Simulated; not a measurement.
# 2H-ZrCl₂ 4 layers, 2H (AA') from above and from the side

2H-ZrCl₂ 4 layers, 2H (AA'); a = 3.375 Å in the plane. Cell and atoms were relaxed with PBE with D3(BJ) dispersion.

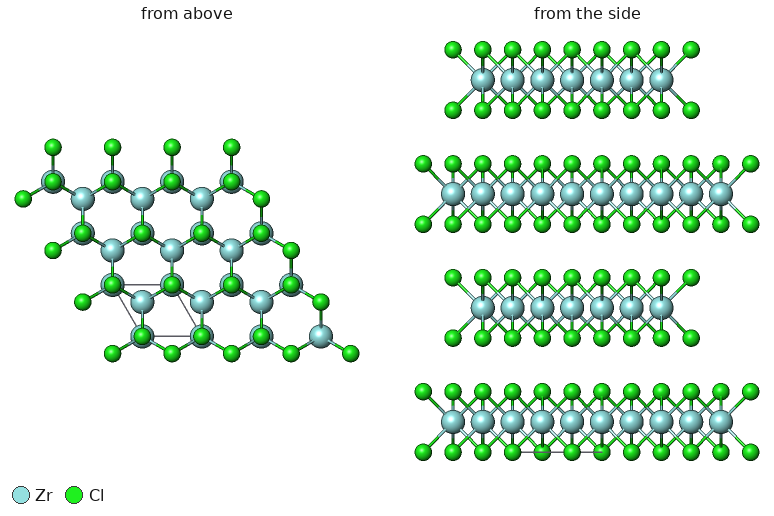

Four layers lie on one another. The gap between them, from the highest nuclei of one to the lowest of the next, measures 3.03 or 3.04 Å, and no bonds cross it. The closest atoms on its two sides are 3.61 Å apart. Around each Zr lie six Cl, at the corners of a trigonal prism, 2.59–2.60 Å away. Seen from above, the lower neighbours of Zr hide right under the upper ones, as in any trigonal prism that stands upright.

Cost of the run (cell relaxation, PBE-D3(BJ), ZrCl2, 12 atoms, k-mesh 12×12×1, cutoff 420 eV): 2.5 min of wall time on 4 threads of Arm Neoverse V2, shared host.
